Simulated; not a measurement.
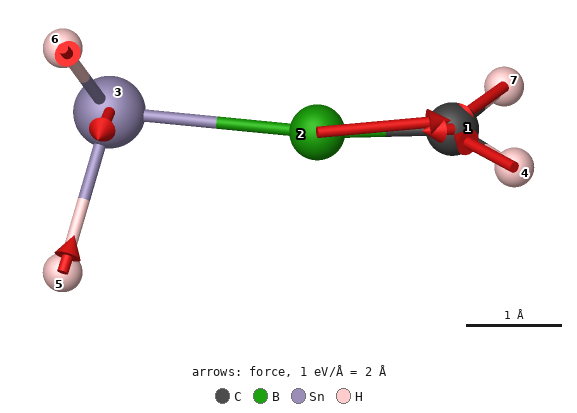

Starting geometry of CH4BSn (charge −1) with the computed forces as red arrows. The picture is a ball-and-stick view, seen at a tilt.

The calculation used an electronic-structure code, RKS PBE0-D4/def2-TZVPD.

Input
```yaml
crystal:
  periodic: [false, false, false]
  atoms:
    - {symbol: C, position_ang: [-1.277541, -1.671903, -0.293208]}
    - {symbol: B, position_ang: [-0.478630, -0.511441, -0.083280]}
    - {symbol: Sn, position_ang: [1.213518, 0.912321, 0.241344]}
    - {symbol: H, position_ang: [-2.376534, -1.633924, -0.390797]}
    - {symbol: H, position_ang: [0.775360, 2.118834, -1.013245]}
    - {symbol: H, position_ang: [0.513531, 1.831620, 1.614722]}
    - {symbol: H, position_ang: [-0.852588, -2.689076, -0.355031]}
basis:
  gaussian: {orbitals: def2-TZVPD}
total_charge: -1
hamiltonian: {xc: pbe0, dispersion: d4}
relax: {f_tol: 0.005, max_steps: 200}
```

Run as
```bash
dft run in.yaml --threads 2 --pin off --events-out ev --progress --plain --max-ram 4352MiB
```

**Is this structure relaxed? If not, where do the atoms go?**

It isn't relaxed: the largest force vector, on B2, is 0.72 eV/Å. The final displacements follow the starting forces only in part (cosine between the two patterns 0.47). After 7 accepted moves (9 points after the start) the energy has fallen by 0.022 eV. Largest force component: 0.65 eV/Å at the start, 0.0014 eV/Å at the end. The line search rejected the trial steps at points 1, 5 of the run, counted from 0. The atom that moves furthest after the best rigid fit is H4 (0.048 Å). Largest moves by element: H 0.048 Å, B 0.035 Å, C 0.016 Å, Sn 0.011 Å. Among the contacts that change: Sn3–H5 1.795 → 1.772 Å, C1–B2 1.424 → 1.406 Å, C1–H4 1.104 → 1.088 Å, B2–Sn3 2.235 → 2.228 Å. Bond angles that change, for instance: C1–B2–Sn3 164.8° → 167.3°.

Timing: the PBE0-D4/def2-TZVPD run behind this (7 atoms in its input) took 31 s of wall time on 2 threads of Arm Neoverse V2. The host was shared with other jobs. The program was a development build.
